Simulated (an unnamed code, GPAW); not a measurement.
# Screening of a field by Na/Al(100), part 2 of 3

Wanted: the out-of-plane polarisability of Na/Al(100).

GPAW 26.7.0 and the unnamed code; unnamed-code plane waves; slab in vacuum with a dipole correction, relaxation; PAW set soft_1 (the session's first sound run).

So far: Starting point; Relaxation.

## Step 2: Relaxation (continued)

The electrostatic potential energy of an electron (with the applied field's), less the Fermi level, planar mean oscillates, so the rows of the table below give means over windows of 2.5 Å about each position, cut where the curve ends. Its maxima inside the range that stand out by 2 % of the span (Å: eV): 2.8: 4.32, 9.1: -4.31, 10.1: -2.14, 11.0: -4.41, 12.0: -2.10, 13.0: -4.39, 14.0: -2.04, 15.1: -4.32, 16.5: 1.78. Its minima: 8.6: -4.80, 9.4: -5.02, 10.7: -5.07, 11.4: -5.07, 12.7: -5.03, 13.4: -5.09, 14.6: -5.02, 15.3: -4.82, 17.5: -4.85.

Electrostatic potential energy of an electron (with the applied field's), less the Fermi level, planar mean against z; means over each step:

```csv
z (Å),"electrostatic potential energy of an electron (with the applied field's), less the Fermi level, planar mean (eV)"
0.0,4.11
2.5,4.32
5.0,4.31
7.5,1.50
10.0,-4.14
12.5,-4.21
15.0,-3.28
17.5,-0.810
20.0,2.35
22.5,2.73
25.0,2.80
```

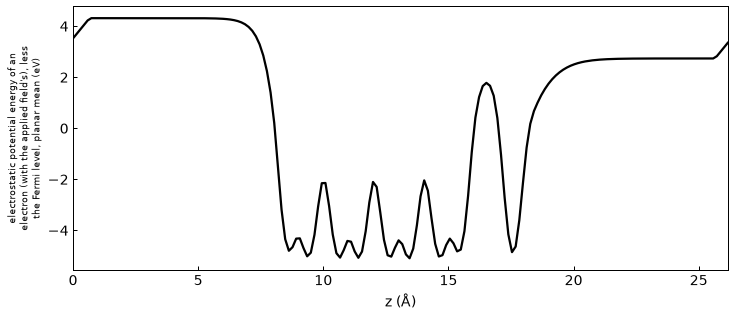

Electrostatic potential energy of an electron (with the applied field's), less the Fermi level, planar mean against z.

The valence density, planar mean by z:

```csv
z (Å),"valence density, planar mean (e/Å³)"
4,5.2e-6
6,9.4e-4
8,0.0913
10,0.193
12,0.198
14,0.196
16,0.117
18,0.201
20,0.00282
22,1.5e-4
24,4.3e-6
```

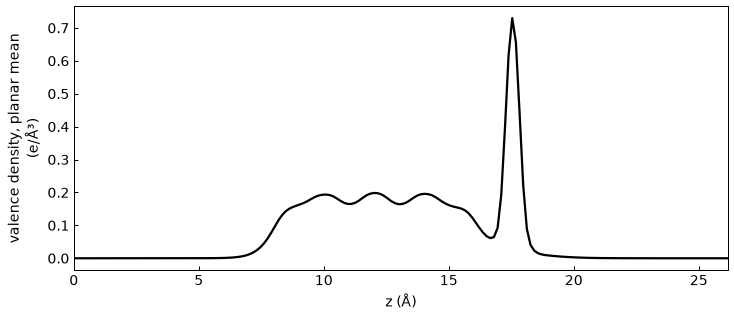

Valence density, planar mean, plotted against z.

The relaxation lowered the energy of the cell by 0.129 eV.

## Step 3: Plane waves, PBE

With the geometry fixed, the planar mean of the potential gives the vacuum level on each side.

This step: GPAW, PAW setups; slab in vacuum (GPAW 26.7.0).

run.py reads:

```python
import json
import numpy as np
from ase import Atoms
from gpaw import GPAW, PW

slab = Atoms(
    ['Al', 'Al', 'Al', 'Al', 'Al', 'Al', 'Al', 'Al', 'Al', 'Al', 'Al', 'Al', 'Al', 'Al', 'Al', 'Al', 'Na', 'Na'],
    positions=[
        [1.43189, 1.43189, 9.00000],
        [0.00000, 0.00000, 11.02500],
        [1.43189, 1.43189, 13.03441],
        [0.00000, 0.00000, 15.05669],
        [1.43189, 4.29567, 9.00000],
        [0.00000, 2.86378, 11.02500],
        [1.43189, 4.29567, 13.03859],
        [0.00000, 2.86378, 15.05669],
        [4.29567, 1.43189, 9.00000],
        [2.86378, 0.00000, 11.02500],
        [4.29567, 1.43189, 13.03859],
        [2.86378, -0.00000, 15.05669],
        [4.29567, 4.29567, 9.00000],
        [2.86378, 2.86378, 11.02500],
        [4.29567, 4.29567, 13.03441],
        [2.86378, 2.86378, 15.05669],
        [1.43189, 1.43189, 17.55591],
        [4.29567, 4.29567, 17.55591]],
    cell=[[5.72756, 0.0, 0.0], [0.0, 5.72756, 0.0], [0.0, 0.0, 26.30672]],
    pbc=[True, True, False])

slab.calc = GPAW(mode=PW(400), xc='PBE', kpts={'size': (6, 6, 1), 'gamma': True},
                 occupations={'name': 'fermi-dirac', 'width': 0.1}, nbands='200%',
                 convergence={'density': 1e-05}, maxiter=200,
                 poissonsolver={'dipolelayer': 'xy'},
                 symmetry={'tolerance': 1e-3}, txt='slab.txt')
result = {}
energy = slab.get_potential_energy()
fermi = slab.calc.get_fermi_level()
v = slab.calc.get_electrostatic_potential().mean((0, 1)) - fermi
n = slab.calc.get_pseudo_density().mean((0, 1))
L = slab.cell[2, 2]
z = np.arange(len(v)) * L / len(v)
low, high = slab.positions[:, 2].min(), slab.positions[:, 2].max()
below, above = np.interp([low - 6.8, high + 6.8], z, v)
slopes = [np.interp(x, z, np.gradient(v, z)) for x in (low - 6.8, high + 6.8)]
eps = np.array([[slab.calc.get_eigenvalues(k, s) for k in range(len(slab.calc.get_ibz_k_points()))]
                for s in range(slab.calc.get_number_of_spins())]) - fermi
top, bottom = eps[eps < 0].max(), eps[eps > 0].min()
dipole = slab.get_dipole_moment()[2]
print(f'energy {energy:.4f} eV, Fermi level {fermi:.4f} eV, dipole {dipole:.5f} e A')
print(f'potential 6.8 A off the faces, from the Fermi level: lower {below:.4f} eV, upper {above:.4f} eV')
print(f'slope of the potential there: lower {slopes[0]:.5f}, upper {slopes[1]:.5f} eV/A')
print(f'nearest levels on the mesh: {top:.4f} and {bottom:.4f} eV')
print('magnetic moment', round(slab.get_magnetic_moment(), 3))
result.update(energy=energy, fermi=fermi, dipole=dipole, below=below, above=above, slopes=slopes, edges=[top, bottom],
              z=z.tolist(), v=v.tolist(), n=n.tolist(), positions=slab.positions.tolist(),
              forces=slab.get_forces(apply_constraint=False).tolist(), moments=slab.get_magnetic_moments().tolist())
json.dump(result, open('result.json', 'w'))
```

The run is started by

```sh
OMP_NUM_THREADS=1 OPENBLAS_NUM_THREADS=1 python run.py
```

Numbers of over 12 decimals in the logs are rounded to 6 here.

The program printed:

```text
energy -59.1793 eV, Fermi level 0.1035 eV, dipole 0.28686 e A
potential 6.8 A off the faces, from the Fermi level: lower 4.3202 eV, upper 2.7370 eV
slope of the potential there: lower -0.00006, upper 0.00028 eV/A
nearest levels on the mesh: -0.0020 and 0.0113 eV
magnetic moment 0.0
```

Numbers from this step:

| Item | Value |
| --- | --- |
| dipole along the normal | 0.2869 e·Å |
| levels nearest the Fermi level on the mesh | -0.002029, 0.01133 eV from the Fermi level |
| upper work function | 2.737 eV |
| lower work function | 4.320 eV |

The electrostatic potential energy of an electron (without an applied field's), less the Fermi level, planar mean oscillates, so the rows of the table below give means over windows of 2 Å about each position, cut where the curve ends. Its maxima inside the range that stand out by 2 % of the span (Å: eV): 2.2: 4.32, 10.0: -2.00, 12.0: -2.04, 14.0: -2.06, 16.5: 1.78. Its minima: 9.0: -13.2, 11.0: -13.4, 13.0: -13.4, 15.0: -13.4, 17.6: -1.98.

The electrostatic potential energy of an electron (without an applied field's), less the Fermi level, planar mean by z; means over each step:

```csv
z (Å),"electrostatic potential energy of an electron (without an applied field's), less the Fermi level, planar mean (eV)"
0,4.17
2,4.32
4,4.32
6,4.25
8,-1.76
10,-6.98
12,-7.07
14,-7.03
16,-3.00
18,-0.238
20,2.41
22,2.72
24,2.74
26,2.80
```

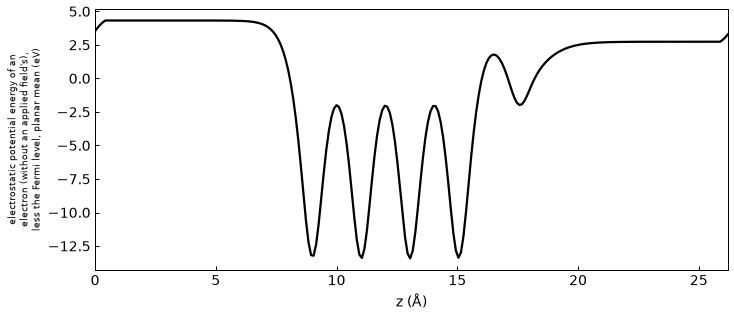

Electrostatic potential energy of an electron (without an applied field's), less the Fermi level, planar mean, plotted against z.

The pseudo valence density, planar mean oscillates, so the rows of the table below give means over windows of 2 Å about each position, cut where the curve ends. Its maxima inside the range that stand out by 2 % of the span (Å: e/Å³): 8.6: 0.161, 10.3: 0.199, 12.4: 0.202, 13.7: 0.200, 15.6: 0.164, 17.5: 0.504. Its minima: 9.0: 0.130, 10.9: 0.136, 13.0: 0.131, 15.2: 0.129, 16.6: 0.0622.

The pseudo valence density, planar mean by z; means over each step:

```csv
z (Å),"pseudo valence density, planar mean (e/Å³)"
4,1.4e-5
6,0.00241
8,0.0896
10,0.181
12,0.182
14,0.181
16,0.115
18,0.191
20,0.00341
22,2.2e-4
24,8.1e-6
```

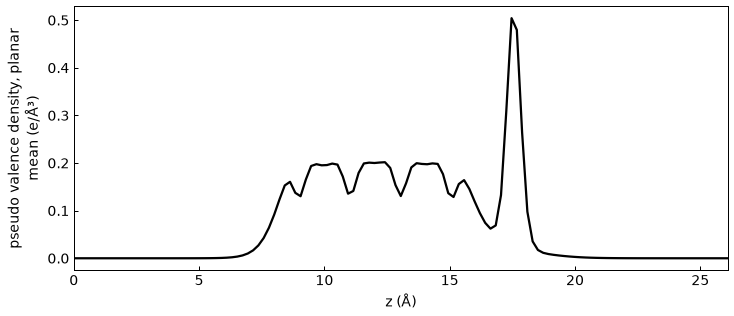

Pseudo valence density, planar mean, plotted against z.

Force by atom:

```csv
atom,x (eV/Å),y (eV/Å),z (eV/Å),size
Al1,0.0000,0.0000,-0.0929,0.0929
Al2,0.0000,0.0000,0.0720,0.0720
Al3,0.0000,0.0000,0.0024,0.0024
Al4,0.0000,0.0000,0.0119,0.0119
Al5,0.0000,0.0000,-0.0885,0.0885
Al6,0.0000,0.0000,0.0720,0.0720
Al7,0.0000,0.0000,0.0048,0.0048
Al8,0.0000,0.0000,0.0119,0.0119
Al9,0.0000,0.0000,-0.0885,0.0885
Al10,0.0000,0.0000,0.0720,0.0720
Al11,0.0000,0.0000,0.0048,0.0048
Al12,0.0000,0.0000,0.0119,0.0119
Al13,0.0000,0.0000,-0.0929,0.0929
Al14,0.0000,0.0000,0.0720,0.0720
Al15,0.0000,0.0000,0.0024,0.0024
Al16,0.0000,0.0000,0.0119,0.0119
Na17,0.0002,0.0002,0.0063,0.0063
Na18,-0.0002,-0.0002,0.0063,0.0063
```

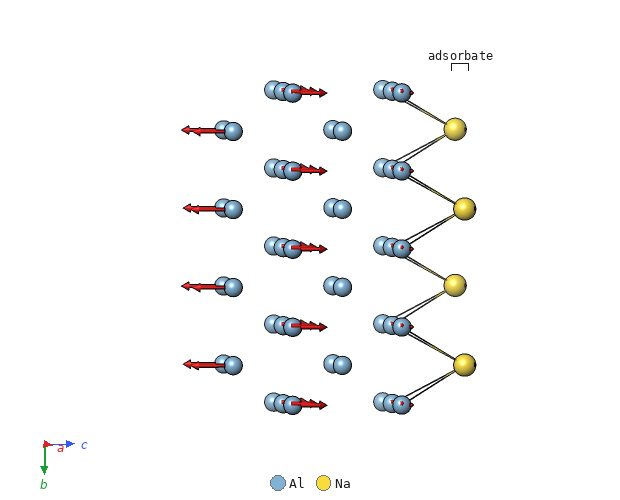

Force as arrows, the longest 0.0929 eV/Å. Bonds to atoms that aren't drawn are left out. 1×2×1 cells are drawn. Some periodic images of atoms are drawn too.

The potential is flat to 2.8e-4 eV/Å where it is read, so the vacuum is wide enough. The geometry is the other program's minimum; here the largest force on a free atom is 0.012 eV/Å.

## Step 4: In a field

A uniform field along the normal polarises the slab; the atoms stay fixed, so this is the electronic response alone.

Edit run.py of step 3 so:

```diff
@@ -4,2 +4,3 @@
 from gpaw import GPAW, PW
+from gpaw.external import ConstantElectricField
 
@@ -33,2 +34,3 @@
                  poissonsolver={'dipolelayer': 'xy'},
+                 external=ConstantElectricField(-0.2, [0, 0, 1]),
                  symmetry={'tolerance': 1e-3}, txt='slab.txt')
```

The program printed:

```text
energy -59.1679 eV, Fermi level 0.0289 eV, dipole -0.18510 e A
potential 6.8 A off the faces, from the Fermi level: lower 3.1614 eV, upper 4.1821 eV
slope of the potential there: lower -0.00003, upper 0.00084 eV/A
nearest levels on the mesh: -0.0054 and 0.0115 eV
magnetic moment 0.0
```

This step gave:

- dipole along the normal: -0.1851 e·Å
- levels nearest the Fermi level on the mesh: -0.005358, 0.01150 eV from the Fermi level
- potential below the slab, the applied field's own ramp left out: 3.161 eV from the Fermi level
- potential above the slab, the applied field's own ramp left out: 4.182 eV from the Fermi level

The electrostatic potential energy of an electron (without an applied field's), less the Fermi level, planar mean oscillates, so the rows of the table below give means over windows of 2.1 Å about each position, cut where the curve ends. Its maxima inside the range that stand out by 2 % of the span (Å: eV): 10.0: -2.63, 12.0: -2.27, 14.1: -1.87, 16.5: 2.46. Its minima: 9.0: -14.0, 11.0: -13.8, 13.0: -13.4, 15.0: -13.0, 17.6: -1.08.

Electrostatic potential energy of an electron (without an applied field's), less the Fermi level, planar mean against z; means over each step:

```csv
z (Å),"electrostatic potential energy of an electron (without an applied field's), less the Fermi level, planar mean (eV)"
1.05,3.21
3.15,3.16
5.25,3.15
7.35,1.36
9.45,-7.67
11.55,-7.42
13.65,-7.04
15.75,-4.06
17.85,0.746
19.95,3.70
22.05,4.16
24.15,4.18
```

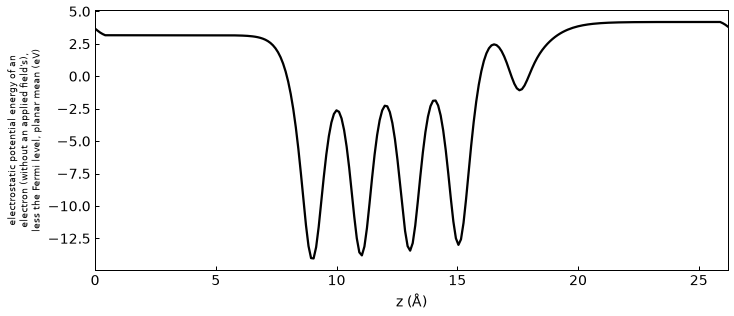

Electrostatic potential energy of an electron (without an applied field's), less the Fermi level, planar mean against z.

Force by atom:

```csv
atom,x (eV/Å),y (eV/Å),z (eV/Å),size
Al1,0.0000,0.0000,-0.0973,0.0973
Al2,0.0000,0.0000,0.0735,0.0735
Al3,0.0000,0.0000,0.0030,0.0030
Al4,0.0000,0.0000,0.0083,0.0083
Al5,0.0000,0.0000,-0.0930,0.0930
Al6,0.0000,0.0000,0.0735,0.0735
Al7,0.0000,0.0000,0.0056,0.0056
Al8,0.0000,0.0000,0.0083,0.0083
Al9,0.0000,0.0000,-0.0930,0.0930
Al10,0.0000,0.0000,0.0735,0.0735
Al11,0.0000,0.0000,0.0056,0.0056
Al12,0.0000,0.0000,0.0083,0.0083
Al13,0.0000,0.0000,-0.0973,0.0973
Al14,0.0000,0.0000,0.0735,0.0735
Al15,0.0000,0.0000,0.0030,0.0030
Al16,0.0000,0.0000,0.0083,0.0083
Na17,0.0002,0.0002,0.0179,0.0179
Na18,-0.0002,-0.0002,0.0179,0.0179
```

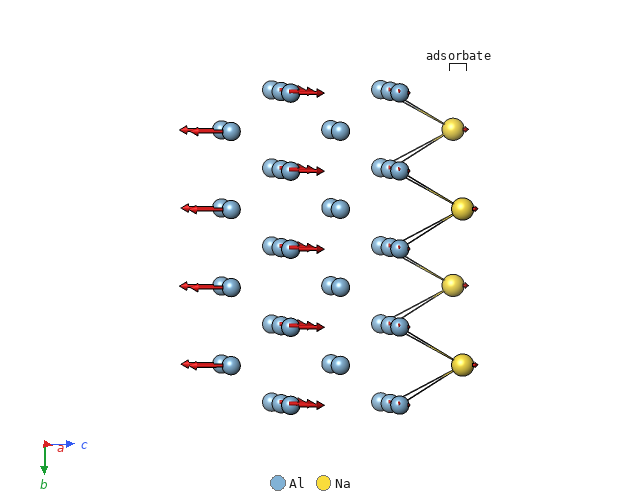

Force as arrows, the longest 0.0973 eV/Å. Bonds to atoms that aren't drawn are left out. 1×2×1 cells are drawn. Some periodic images of atoms are drawn too.

The dipole is now -0.185 e Å, against 0.29 in the run without a field.

## Step 5: Field on

Edit run.py of step 4 so:

```diff
@@ -34,3 +34,3 @@
                  poissonsolver={'dipolelayer': 'xy'},
-                 external=ConstantElectricField(-0.2, [0, 0, 1]),
+                 external=ConstantElectricField(-0.1, [0, 0, 1]),
                  symmetry={'tolerance': 1e-3}, txt='slab.txt')
```

The program printed:

```text
energy -59.1618 eV, Fermi level 0.0681 eV, dipole 0.05220 e A
potential 6.8 A off the faces, from the Fermi level: lower 3.7398 eV, upper 3.4516 eV
slope of the potential there: lower -0.00004, upper 0.00048 eV/A
nearest levels on the mesh: -0.0081 and 0.0048 eV
magnetic moment 0.0
```

Numbers from this step:

```yaml
dipole_along_the_normal: 0.05220 e·Å
levels_nearest_the_fermi_level_on_the_mesh: -0.008079, 0.004768 eV from the Fermi level
potential_below_the_slab_the_applied_field_s_own_ramp_left_out: 3.740 eV from the Fermi level
potential_above_the_slab_the_applied_field_s_own_ramp_left_out: 3.452 eV from the Fermi level
```

The electrostatic potential energy of an electron (without an applied field's), less the Fermi level, planar mean oscillates, so the rows of the table below give means over windows of 2.1 Å about each position, cut where the curve ends. Its maxima inside the range that stand out by 2 % of the span (Å: eV): 10.0: -2.31, 12.0: -2.16, 14.1: -1.97, 16.5: 2.12. Its minima: 9.0: -13.6, 11.0: -13.6, 13.0: -13.4, 15.0: -13.2, 17.6: -1.53.

The electrostatic potential energy of an electron (without an applied field's), less the Fermi level, planar mean by z; means over each step:

```csv
z (Å),"electrostatic potential energy of an electron (without an applied field's), less the Fermi level, planar mean (eV)"
1.05,3.73
3.15,3.74
5.25,3.73
7.35,1.90
9.45,-7.30
11.55,-7.26
13.65,-7.09
15.75,-4.32
17.85,0.263
19.95,3.03
22.05,3.43
24.15,3.45
```

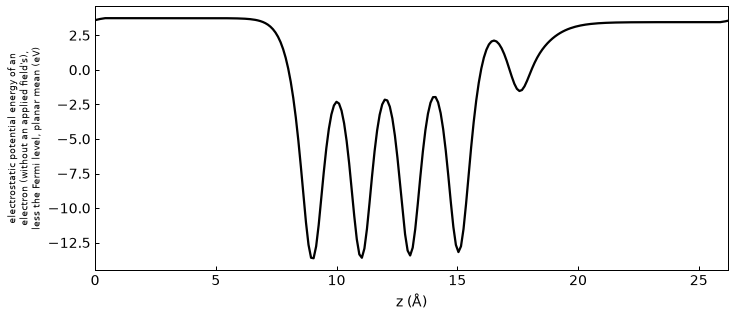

Electrostatic potential energy of an electron (without an applied field's), less the Fermi level, planar mean against z.

Force by atom:

```csv
atom,x (eV/Å),y (eV/Å),z (eV/Å),size
Al1,0.0000,0.0000,-0.0951,0.0951
Al2,0.0000,0.0000,0.0727,0.0727
Al3,0.0000,0.0000,0.0027,0.0027
Al4,0.0000,0.0000,0.0101,0.0101
Al5,0.0000,0.0000,-0.0907,0.0907
Al6,0.0000,0.0000,0.0727,0.0727
Al7,0.0000,0.0000,0.0052,0.0052
Al8,0.0000,0.0000,0.0101,0.0101
Al9,0.0000,0.0000,-0.0907,0.0907
Al10,0.0000,0.0000,0.0727,0.0727
Al11,0.0000,0.0000,0.0052,0.0052
Al12,0.0000,0.0000,0.0101,0.0101
Al13,0.0000,0.0000,-0.0951,0.0951
Al14,0.0000,0.0000,0.0727,0.0727
Al15,0.0000,0.0000,0.0027,0.0027
Al16,0.0000,0.0000,0.0101,0.0101
Na17,0.0002,0.0002,0.0117,0.0117
Na18,-0.0002,-0.0002,0.0117,0.0117
```

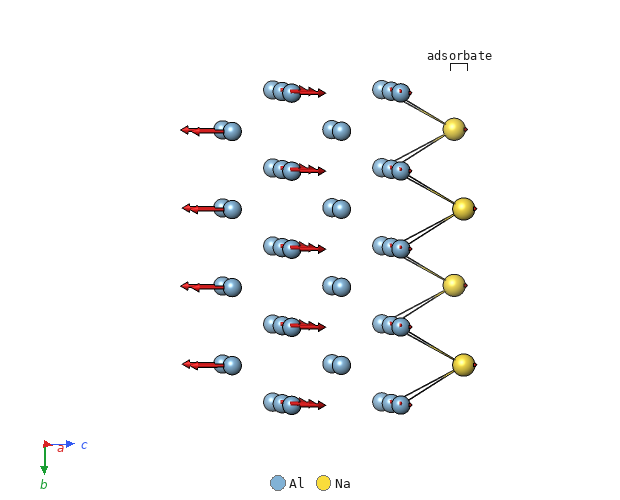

Force as arrows, the longest 0.0951 eV/Å. Bonds to atoms that aren't drawn are left out. 1×2×1 cells are drawn. Some periodic images of atoms are drawn too.

The dipole is now 0.0522 e Å, against 0.29 in the run without a field.

## Step 6: In a field

Edit run.py of step 5 so:

```diff
@@ -34,3 +34,3 @@
                  poissonsolver={'dipolelayer': 'xy'},
-                 external=ConstantElectricField(-0.1, [0, 0, 1]),
+                 external=ConstantElectricField(-0.05, [0, 0, 1]),
                  symmetry={'tolerance': 1e-3}, txt='slab.txt')
```

The program printed:

```text
energy -59.1676 eV, Fermi level 0.0863 eV, dipole 0.16987 e A
potential 6.8 A off the faces, from the Fermi level: lower 4.0298 eV, upper 3.0925 eV
slope of the potential there: lower -0.00005, upper 0.00037 eV/A
nearest levels on the mesh: -0.0086 and 0.0014 eV
magnetic moment 0.0
```

The electrostatic potential energy of an electron (without an applied field's), less the Fermi level, planar mean oscillates, so the rows of the table below give means over windows of 2.1 Å about each position, cut where the curve ends. Its maxima inside the range that stand out by 2 % of the span (Å: eV): 2.4: 4.03, 10.0: -2.15, 12.0: -2.10, 14.1: -2.01, 16.5: 1.95. Its minima: 9.0: -13.4, 11.0: -13.5, 13.0: -13.4, 15.0: -13.3, 17.6: -1.76.

Electrostatic potential energy of an electron (without an applied field's), less the Fermi level, planar mean against z; means over each step:

```csv
z (Å),"electrostatic potential energy of an electron (without an applied field's), less the Fermi level, planar mean (eV)"
1.05,3.99
3.15,4.03
5.25,4.02
7.35,2.17
9.45,-7.11
11.55,-7.18
13.65,-7.12
15.75,-4.45
17.85,0.0215
19.95,2.70
22.05,3.08
24.15,3.09
```

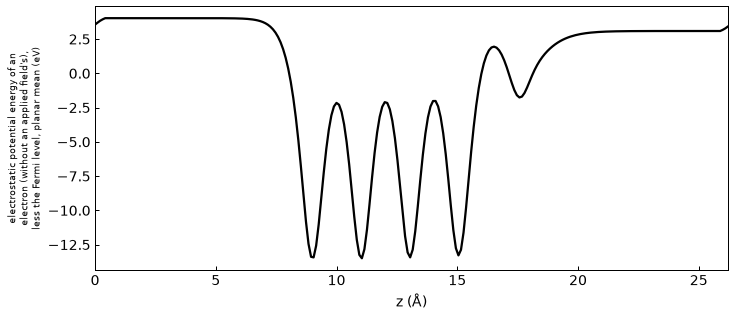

Electrostatic potential energy of an electron (without an applied field's), less the Fermi level, planar mean against z.

[end of part 2 of 3]

[Logs are printed without paths, hosts, clocks, repeated set-up lines and the standing remarks that a program may print on its own settings, such as how far it seeks lower states.]

[Hosts, paths, dates, database ids (printed as entryN), source tags and the programs' standing remarks are cut or masked in the printed files.]
